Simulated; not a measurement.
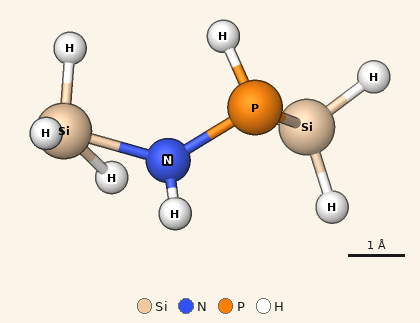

Figure 1. The structure as given in the input (ball-and-stick view, seen at a tilt).

# Si2PNH8: molecular dynamics (part 1 of 3)

System: Si2PNH8.
Method: RKS BLYP/def2-SVP.

It belongs to a series of runs on one base structure; here: dynamics from the highest image of the converged band.

Input file:
```yaml
crystal:
  periodic: [false, false, false]
  atoms:
    - { symbol: Si, position_ang: [-0.484011, 2.501909, -0.033659] }
    - { symbol: "N", position_ang: [-0.549159, 0.635611, 0.541441] }
    - { symbol: P, position_ang: [0.791152, -0.534811, 0.971558] }
    - { symbol: Si, position_ang: [0.241875, -2.262971, -0.461772] }
    - { symbol: H, position_ang: [-0.27811, 3.376824, 1.195519] }
    - { symbol: H, position_ang: [0.867047, 2.510106, -0.710572] }
    - { symbol: H, position_ang: [-1.295736, 1.139198, -0.505816] }
    - { symbol: H, position_ang: [-1.322397, 0.529314, 1.217146] }
    - { symbol: H, position_ang: [1.758786, 0.028926, 0.069169] }
    - { symbol: H, position_ang: [1.363607, -3.262389, -0.457072] }
    - { symbol: H, position_ang: [-0.997533, -2.918085, 0.073707] }
    - { symbol: H, position_ang: [-0.01842, -1.798733, -1.86555] }
basis:
  gaussian: { orbitals: def2-SVP }
hamiltonian:
  xc: blyp
md:
  timestep: 0.5
  n_steps: 200
  ensemble: nve
  temperature: 300.0
  initial_velocities: maxwell_boltzmann
  seed: 4251
```

Run on 2 threads of AMD EPYC (Zen 5), 16 GiB of memory available, shared host.

Command:
```bash
dft run input.yaml --threads 2 --pin off --max-ram 3072MiB --backend cpu --events-out ev --progress --plain --runs-dir out
```

The program's output:
```
Engine: dft, x86_64-unknown-linux-gnu
Functional definition: BLYP
  parameter beta = 0.0042
  parameter a = 0.04918
  parameter b = 0.132
  parameter c = 0.2533
  parameter d = 0.349
  exchange = b88_x(beta = beta)
  correlation = lyp_c(a = a, b = b, c = c, d = d)
1235 factors; their error is unknown
mean field evaluation 1: about -26643.5899 eV, gradient 5.9e1 eV
mean field evaluation 2: about -26597.8987 eV, gradient 1.3e2 eV
mean field evaluation 4: about -26650.4615 eV, gradient 1.5e1 eV
mean field evaluation 8: about -26651.4409 eV, gradient 2.9e-1 eV
mean field evaluation 16: about -26651.3597 eV, gradient 6.4e-4 eV
mean field -26651.35969638 eV, -979.4194039016 hartree, gradient 5.0e-5 eV, S^2 0.000000; 0 other end points of the search recorded, 0 dependent functions left out
the calculation of the forces begins
reference -26651.36010111 eV, -979.4194187752 hartree; 29, 29 occupied and 79, 79 virtual orbitals, 1235 factors
md step     0: t =     0.00 fs  T =   300.0 K  F+E_penalty+E_count = -26651.35969638 eV  E_kin = 0.387780 eV  conserved = -26650.97191639 eV  (29 SCF iters)
these checks for a lower state are left out or cut short: starts, cluster_reference, orbital_swaps, neighbouring_geometries, increment
1235 factors; their error is unknown
mean field -26651.35143393 eV, -979.4191002623 hartree, gradient 8.1e-6 eV, S^2 0.000000; 0 other end points of the search recorded, 0 dependent functions left out
the calculation of the forces begins
reference -26651.35183878 eV, -979.4191151400 hartree; 29, 29 occupied and 79, 79 virtual orbitals, 1235 factors
md step     1: t =     0.50 fs  T =   293.7 K  F+E_penalty+E_count = -26651.35143393 eV  E_kin = 0.379654 eV  conserved = -26650.97178039 eV  (32 SCF iters)
[... from here on the SCF iterations and repeated set-up lines of each step are left out, up to the last step ...]
md step     2: t =     1.00 fs  T =   276.5 K  F+E_penalty+E_count = -26651.32878317 eV  E_kin = 0.357359 eV  conserved = -26650.97142444 eV  (32 SCF iters)
md step     3: t =     1.50 fs  T =   252.4 K  F+E_penalty+E_count = -26651.29726889 eV  E_kin = 0.326307 eV  conserved = -26650.97096173 eV  (32 SCF iters)
md step     4: t =     2.00 fs  T =   227.1 K  F+E_penalty+E_count = -26651.26405272 eV  E_kin = 0.293492 eV  conserved = -26650.97056081 eV  (32 SCF iters)
md step     5: t =     2.50 fs  T =   205.0 K  F+E_penalty+E_count = -26651.23536291 eV  E_kin = 0.265005 eV  conserved = -26650.97035796 eV  (32 SCF iters)
md step     6: t =     3.00 fs  T =   188.8 K  F+E_penalty+E_count = -26651.21443869 eV  E_kin = 0.244066 eV  conserved = -26650.97037236 eV  (32 SCF iters)
md step     7: t =     3.50 fs  T =   178.5 K  F+E_penalty+E_count = -26651.20119250 eV  E_kin = 0.230684 eV  conserved = -26650.97050883 eV  (31 SCF iters)
md step     8: t =     4.00 fs  T =   172.5 K  F+E_penalty+E_count = -26651.19359037 eV  E_kin = 0.222952 eV  conserved = -26650.97063854 eV  (32 SCF iters)
md step     9: t =     4.50 fs  T =   169.4 K  F+E_penalty+E_count = -26651.18958964 eV  E_kin = 0.218908 eV  conserved = -26650.97068188 eV  (31 SCF iters)
md step    10: t =     5.00 fs  T =   168.5 K  F+E_penalty+E_count = -26651.18839048 eV  E_kin = 0.217754 eV  conserved = -26650.97063650 eV  (31 SCF iters)
md step    11: t =     5.50 fs  T =   170.2 K  F+E_penalty+E_count = -26651.19055935 eV  E_kin = 0.220012 eV  conserved = -26650.97054781 eV  (32 SCF iters)
md step    12: t =     6.00 fs  T =   175.5 K  F+E_penalty+E_count = -26651.19738295 eV  E_kin = 0.226911 eV  conserved = -26650.97047238 eV  (32 SCF iters)
md step    13: t =     6.50 fs  T =   185.3 K  F+E_penalty+E_count = -26651.21002198 eV  E_kin = 0.239573 eV  conserved = -26650.97044917 eV  (32 SCF iters)
md step    14: t =     7.00 fs  T =   199.9 K  F+E_penalty+E_count = -26651.22888684 eV  E_kin = 0.258392 eV  conserved = -26650.97049500 eV  (32 SCF iters)
md step    15: t =     7.50 fs  T =   218.8 K  F+E_penalty+E_count = -26651.25337866 eV  E_kin = 0.282777 eV  conserved = -26650.97060205 eV  (31 SCF iters)
md step    16: t =     8.00 fs  T =   240.8 K  F+E_penalty+E_count = -26651.28201072 eV  E_kin = 0.311267 eV  conserved = -26650.97074342 eV  (32 SCF iters)
md step    17: t =     8.50 fs  T =   264.6 K  F+E_penalty+E_count = -26651.31284536 eV  E_kin = 0.341967 eV  conserved = -26650.97087798 eV  (31 SCF iters)
md step    18: t =     9.00 fs  T =   288.7 K  F+E_penalty+E_count = -26651.34416237 eV  E_kin = 0.373204 eV  conserved = -26650.97095790 eV  (30 SCF iters)
md step    19: t =     9.50 fs  T =   312.8 K  F+E_penalty+E_count = -26651.37522485 eV  E_kin = 0.404283 eV  conserved = -26650.97094170 eV  (31 SCF iters)
md step    20: t =    10.00 fs  T =   337.4 K  F+E_penalty+E_count = -26651.40692287 eV  E_kin = 0.436109 eV  conserved = -26650.97081423 eV  (30 SCF iters)
md step    21: t =    10.50 fs  T =   364.7 K  F+E_penalty+E_count = -26651.44198427 eV  E_kin = 0.471380 eV  conserved = -26650.97060438 eV  (31 SCF iters)
md step    22: t =    11.00 fs  T =   397.7 K  F+E_penalty+E_count = -26651.48446153 eV  E_kin = 0.514070 eV  conserved = -26650.97039183 eV  (31 SCF iters)
md step    23: t =    11.50 fs  T =   439.5 K  F+E_penalty+E_count = -26651.53842357 eV  E_kin = 0.568143 eV  conserved = -26650.97028035 eV  (31 SCF iters)
md step    24: t =    12.00 fs  T =   492.0 K  F+E_penalty+E_count = -26651.60625524 eV  E_kin = 0.635905 eV  conserved = -26650.97034987 eV  (30 SCF iters)
md step    25: t =    12.50 fs  T =   554.5 K  F+E_penalty+E_count = -26651.68731995 eV  E_kin = 0.716697 eV  conserved = -26650.97062289 eV  (30 SCF iters)
md step    26: t =    13.00 fs  T =   623.9 K  F+E_penalty+E_count = -26651.77752761 eV  E_kin = 0.806445 eV  conserved = -26650.97108293 eV  (30 SCF iters)
md step    27: t =    13.50 fs  T =   694.7 K  F+E_penalty+E_count = -26651.86965876 eV  E_kin = 0.897960 eV  conserved = -26650.97169877 eV  (29 SCF iters)
md step    28: t =    14.00 fs  T =   759.5 K  F+E_penalty+E_count = -26651.95413722 eV  E_kin = 0.981742 eV  conserved = -26650.97239557 eV  (30 SCF iters)
md step    29: t =    14.50 fs  T =   810.4 K  F+E_penalty+E_count = -26652.02053867 eV  E_kin = 1.047529 eV  conserved = -26650.97300983 eV  (30 SCF iters)
md step    30: t =    15.00 fs  T =   840.8 K  F+E_penalty+E_count = -26652.06019655 eV  E_kin = 1.086855 eV  conserved = -26650.97334127 eV  (30 SCF iters)
md step    31: t =    15.50 fs  T =   847.8 K  F+E_penalty+E_count = -26652.06909129 eV  E_kin = 1.095817 eV  conserved = -26650.97327448 eV  (30 SCF iters)
md step    32: t =    16.00 fs  T =   832.8 K  F+E_penalty+E_count = -26652.04937466 eV  E_kin = 1.076525 eV  conserved = -26650.97285010 eV  (30 SCF iters)
md step    33: t =    16.50 fs  T =   801.8 K  F+E_penalty+E_count = -26652.00862661 eV  E_kin = 1.036403 eV  conserved = -26650.97222355 eV  (31 SCF iters)
md step    34: t =    17.00 fs  T =   762.7 K  F+E_penalty+E_count = -26651.95742830 eV  E_kin = 0.985851 eV  conserved = -26650.97157702 eV  (31 SCF iters)
md step    35: t =    17.50 fs  T =   723.7 K  F+E_penalty+E_count = -26651.90653096 eV  E_kin = 0.935477 eV  conserved = -26650.97105443 eV  (31 SCF iters)
md step    36: t =    18.00 fs  T =   691.5 K  F+E_penalty+E_count = -26651.86459724 eV  E_kin = 0.893860 eV  conserved = -26650.97073732 eV  (31 SCF iters)
md step    37: t =    18.50 fs  T =   670.1 K  F+E_penalty+E_count = -26651.83687934 eV  E_kin = 0.866224 eV  conserved = -26650.97065501 eV  (31 SCF iters)
md step    38: t =    19.00 fs  T =   660.7 K  F+E_penalty+E_count = -26651.82476053 eV  E_kin = 0.853967 eV  conserved = -26650.97079361 eV  (30 SCF iters)
md step    39: t =    19.50 fs  T =   661.4 K  F+E_penalty+E_count = -26651.82598134 eV  E_kin = 0.854871 eV  conserved = -26650.97111069 eV  (31 SCF iters)
md step    40: t =    20.00 fs  T =   668.3 K  F+E_penalty+E_count = -26651.83534140 eV  E_kin = 0.863796 eV  conserved = -26650.97154549 eV  (30 SCF iters)
md step    41: t =    20.50 fs  T =   675.9 K  F+E_penalty+E_count = -26651.84571249 eV  E_kin = 0.873689 eV  conserved = -26650.97202336 eV  (30 SCF iters)
md step    42: t =    21.00 fs  T =   678.4 K  F+E_penalty+E_count = -26651.84928820 eV  E_kin = 0.876839 eV  conserved = -26650.97244945 eV  (30 SCF iters)
md step    43: t =    21.50 fs  T =   670.3 K  F+E_penalty+E_count = -26651.83917402 eV  E_kin = 0.866487 eV  conserved = -26650.97268657 eV  (30 SCF iters)
md step    44: t =    22.00 fs  T =   649.1 K  F+E_penalty+E_count = -26651.81156764 eV  E_kin = 0.839004 eV  conserved = -26650.97256390 eV  (30 SCF iters)
md step    45: t =    22.50 fs  T =   616.1 K  F+E_penalty+E_count = -26651.76830768 eV  E_kin = 0.796329 eV  conserved = -26650.97197918 eV  (30 SCF iters)
md step    46: t =    23.00 fs  T =   578.0 K  F+E_penalty+E_count = -26651.71818801 eV  E_kin = 0.747100 eV  conserved = -26650.97108761 eV  (30 SCF iters)
md step    47: t =    23.50 fs  T =   544.7 K  F+E_penalty+E_count = -26651.67444440 eV  E_kin = 0.704098 eV  conserved = -26650.97034624 eV  (30 SCF iters)
md step    48: t =    24.00 fs  T =   524.4 K  F+E_penalty+E_count = -26651.64807349 eV  E_kin = 0.677882 eV  conserved = -26650.97019165 eV  (30 SCF iters)
md step    49: t =    24.50 fs  T =   519.1 K  F+E_penalty+E_count = -26651.64160075 eV  E_kin = 0.670981 eV  conserved = -26650.97061972 eV  (30 SCF iters)
md step    50: t =    25.00 fs  T =   524.4 K  F+E_penalty+E_count = -26651.64905207 eV  E_kin = 0.677847 eV  conserved = -26650.97120532 eV  (31 SCF iters)
md step    51: t =    25.50 fs  T =   534.1 K  F+E_penalty+E_count = -26651.66190128 eV  E_kin = 0.690364 eV  conserved = -26650.97153690 eV  (31 SCF iters)
md step    52: t =    26.00 fs  T =   544.3 K  F+E_penalty+E_count = -26651.67508149 eV  E_kin = 0.703566 eV  conserved = -26650.97151538 eV  (31 SCF iters)
md step    53: t =    26.50 fs  T =   555.0 K  F+E_penalty+E_count = -26651.68869561 eV  E_kin = 0.717406 eV  conserved = -26650.97128986 eV  (31 SCF iters)
md step    54: t =    27.00 fs  T =   568.6 K  F+E_penalty+E_count = -26651.70603974 eV  E_kin = 0.734989 eV  conserved = -26650.97105035 eV  (31 SCF iters)
md step    55: t =    27.50 fs  T =   587.9 K  F+E_penalty+E_count = -26651.73079278 eV  E_kin = 0.759884 eV  conserved = -26650.97090874 eV  (31 SCF iters)
md step    56: t =    28.00 fs  T =   614.5 K  F+E_penalty+E_count = -26651.76522094 eV  E_kin = 0.794329 eV  conserved = -26650.97089186 eV  (30 SCF iters)
md step    57: t =    28.50 fs  T =   648.8 K  F+E_penalty+E_count = -26651.80963734 eV  E_kin = 0.838656 eV  conserved = -26650.97098103 eV  (31 SCF iters)
md step    58: t =    29.00 fs  T =   689.7 K  F+E_penalty+E_count = -26651.86260409 eV  E_kin = 0.891459 eV  conserved = -26650.97114494 eV  (30 SCF iters)
md step    59: t =    29.50 fs  T =   735.0 K  F+E_penalty+E_count = -26651.92139011 eV  E_kin = 0.950038 eV  conserved = -26650.97135230 eV  (31 SCF iters)
md step    60: t =    30.00 fs  T =   782.0 K  F+E_penalty+E_count = -26651.98245268 eV  E_kin = 1.010875 eV  conserved = -26650.97157719 eV  (31 SCF iters)
md step    61: t =    30.50 fs  T =   827.8 K  F+E_penalty+E_count = -26652.04184549 eV  E_kin = 1.070043 eV  conserved = -26650.97180231 eV  (31 SCF iters)
md step    62: t =    31.00 fs  T =   869.2 K  F+E_penalty+E_count = -26652.09549286 eV  E_kin = 1.123471 eV  conserved = -26650.97202220 eV  (31 SCF iters)
md step    63: t =    31.50 fs  T =   902.9 K  F+E_penalty+E_count = -26652.13932214 eV  E_kin = 1.167096 eV  conserved = -26650.97222580 eV  (31 SCF iters)
md step    64: t =    32.00 fs  T =   926.1 K  F+E_penalty+E_count = -26652.16947408 eV  E_kin = 1.197100 eV  conserved = -26650.97237417 eV  (30 SCF iters)
md step    65: t =    32.50 fs  T =   936.5 K  F+E_penalty+E_count = -26652.18294977 eV  E_kin = 1.210562 eV  conserved = -26650.97238812 eV  (30 SCF iters)
md step    66: t =    33.00 fs  T =   933.5 K  F+E_penalty+E_count = -26652.17880509 eV  E_kin = 1.206607 eV  conserved = -26650.97219852 eV  (30 SCF iters)
md step    67: t =    33.50 fs  T =   918.5 K  F+E_penalty+E_count = -26652.15915603 eV  E_kin = 1.187317 eV  conserved = -26650.97183940 eV  (29 SCF iters)
md step    68: t =    34.00 fs  T =   895.3 K  F+E_penalty+E_count = -26652.12868909 eV  E_kin = 1.157202 eV  conserved = -26650.97148729 eV  (30 SCF iters)
md step    69: t =    34.50 fs  T =   867.1 K  F+E_penalty+E_count = -26652.09221481 eV  E_kin = 1.120871 eV  conserved = -26650.97134383 eV  (30 SCF iters)
md step    70: t =    35.00 fs  T =   835.8 K  F+E_penalty+E_count = -26652.05184814 eV  E_kin = 1.080386 eV  conserved = -26650.97146247 eV  (30 SCF iters)
md step    71: t =    35.50 fs  T =   800.3 K  F+E_penalty+E_count = -26652.00621071 eV  E_kin = 1.034508 eV  conserved = -26650.97170311 eV  (30 SCF iters)
md step    72: t =    36.00 fs  T =   758.5 K  F+E_penalty+E_count = -26651.95230186 eV  E_kin = 0.980438 eV  conserved = -26650.97186396 eV  (29 SCF iters)
md step    73: t =    36.50 fs  T =   709.0 K  F+E_penalty+E_count = -26651.88828263 eV  E_kin = 0.916449 eV  conserved = -26650.97183327 eV  (30 SCF iters)
md step    74: t =    37.00 fs  T =   652.5 K  F+E_penalty+E_count = -26651.81508390 eV  E_kin = 0.843460 eV  conserved = -26650.97162362 eV  (30 SCF iters)
md step    75: t =    37.50 fs  T =   591.8 K  F+E_penalty+E_count = -26651.73626979 eV  E_kin = 0.764957 eV  conserved = -26650.97131270 eV  (30 SCF iters)
md step    76: t =    38.00 fs  T =   530.7 K  F+E_penalty+E_count = -26651.65689998 eV  E_kin = 0.685918 eV  conserved = -26650.97098178 eV  (30 SCF iters)
md step    77: t =    38.50 fs  T =   473.2 K  F+E_penalty+E_count = -26651.58228863 eV  E_kin = 0.611599 eV  conserved = -26650.97069012 eV  (29 SCF iters)
md step    78: t =    39.00 fs  T =   422.9 K  F+E_penalty+E_count = -26651.51708315 eV  E_kin = 0.546611 eV  conserved = -26650.97047228 eV  (30 SCF iters)
md step    79: t =    39.50 fs  T =   382.4 K  F+E_penalty+E_count = -26651.46468818 eV  E_kin = 0.494333 eV  conserved = -26650.97035481 eV  (30 SCF iters)
md step    80: t =    40.00 fs  T =   353.2 K  F+E_penalty+E_count = -26651.42687540 eV  E_kin = 0.456517 eV  conserved = -26650.97035850 eV  (30 SCF iters)
md step    81: t =    40.50 fs  T =   335.0 K  F+E_penalty+E_count = -26651.40349421 eV  E_kin = 0.432994 eV  conserved = -26650.97049978 eV  (30 SCF iters)
md step    82: t =    41.00 fs  T =   326.1 K  F+E_penalty+E_count = -26651.39228561 eV  E_kin = 0.421511 eV  conserved = -26650.97077459 eV  (29 SCF iters)
md step    83: t =    41.50 fs  T =   323.3 K  F+E_penalty+E_count = -26651.38905128 eV  E_kin = 0.417932 eV  conserved = -26650.97111963 eV  (29 SCF iters)
md step    84: t =    42.00 fs  T =   322.9 K  F+E_penalty+E_count = -26651.38873241 eV  E_kin = 0.417352 eV  conserved = -26650.97138030 eV  (30 SCF iters)
md step    85: t =    42.50 fs  T =   322.1 K  F+E_penalty+E_count = -26651.38776921 eV  E_kin = 0.416404 eV  conserved = -26650.97136502 eV  (31 SCF iters)
md step    86: t =    43.00 fs  T =   321.7 K  F+E_penalty+E_count = -26651.38680049 eV  E_kin = 0.415776 eV  conserved = -26650.97102406 eV  (30 SCF iters)
md step    87: t =    43.50 fs  T =   325.3 K  F+E_penalty+E_count = -26651.39111813 eV  E_kin = 0.420521 eV  conserved = -26650.97059667 eV  (31 SCF iters)
md step    88: t =    44.00 fs  T =   337.7 K  F+E_penalty+E_count = -26651.40698300 eV  E_kin = 0.436508 eV  conserved = -26650.97047529 eV  (30 SCF iters)
md step    89: t =    44.50 fs  T =   359.8 K  F+E_penalty+E_count = -26651.43595088 eV  E_kin = 0.465123 eV  conserved = -26650.97082801 eV  (29 SCF iters)
md step    90: t =    45.00 fs  T =   387.7 K  F+E_penalty+E_count = -26651.47250088 eV  E_kin = 0.501083 eV  conserved = -26650.97141797 eV  (30 SCF iters)
md step    91: t =    45.50 fs  T =   414.4 K  F+E_penalty+E_count = -26651.50746655 eV  E_kin = 0.535622 eV  conserved = -26650.97184472 eV  (30 SCF iters)
md step    92: t =    46.00 fs  T =   434.8 K  F+E_penalty+E_count = -26651.53395343 eV  E_kin = 0.562069 eV  conserved = -26650.97188411 eV  (29 SCF iters)
md step    93: t =    46.50 fs  T =   448.1 K  F+E_penalty+E_count = -26651.55085085 eV  E_kin = 0.579266 eV  conserved = -26650.97158498 eV  (29 SCF iters)
md step    94: t =    47.00 fs  T =   457.4 K  F+E_penalty+E_count = -26651.56235385 eV  E_kin = 0.591217 eV  conserved = -26650.97113672 eV  (29 SCF iters)
md step    95: t =    47.50 fs  T =   467.6 K  F+E_penalty+E_count = -26651.57518710 eV  E_kin = 0.604461 eV  conserved = -26650.97072603 eV  (30 SCF iters)
md step    96: t =    48.00 fs  T =   483.7 K  F+E_penalty+E_count = -26651.59569904 eV  E_kin = 0.625231 eV  conserved = -26650.97046809 eV  (30 SCF iters)
md step    97: t =    48.50 fs  T =   508.7 K  F+E_penalty+E_count = -26651.62795459 eV  E_kin = 0.657549 eV  conserved = -26650.97040598 eV  (29 SCF iters)
md step    98: t =    49.00 fs  T =   543.4 K  F+E_penalty+E_count = -26651.67294756 eV  E_kin = 0.702416 eV  conserved = -26650.97053146 eV  (29 SCF iters)
md step    99: t =    49.50 fs  T =   586.3 K  F+E_penalty+E_count = -26651.72863998 eV  E_kin = 0.757829 eV  conserved = -26650.97081116 eV  (29 SCF iters)
md step   100: t =    50.00 fs  T =   633.8 K  F+E_penalty+E_count = -26651.79046877 eV  E_kin = 0.819270 eV  conserved = -26650.97119914 eV  (30 SCF iters)
md step   101: t =    50.50 fs  T =   681.1 K  F+E_penalty+E_count = -26651.85208660 eV  E_kin = 0.880443 eV  conserved = -26650.97164377 eV  (30 SCF iters)
md step   102: t =    51.00 fs  T =   722.7 K  F+E_penalty+E_count = -26651.90625788 eV  E_kin = 0.934184 eV  conserved = -26650.97207339 eV  (29 SCF iters)
md step   103: t =    51.50 fs  T =   753.3 K  F+E_penalty+E_count = -26651.94606926 eV  E_kin = 0.973690 eV  conserved = -26650.97237959 eV  (29 SCF iters)
md step   104: t =    52.00 fs  T =   769.2 K  F+E_penalty+E_count = -26651.96665389 eV  E_kin = 0.994225 eV  conserved = -26650.97242901 eV  (29 SCF iters)
md step   105: t =    52.50 fs  T =   769.8 K  F+E_penalty+E_count = -26651.96717077 eV  E_kin = 0.995024 eV  conserved = -26650.97214658 eV  (29 SCF iters)
```

Time and hardware: the BLYP/def2-SVP dynamics run behind this (12 atoms in its input) took 2.3 min of wall time on 2 threads of AMD EPYC 9R45 (Zen 5). The machine was shared with other jobs. The program was a development build.
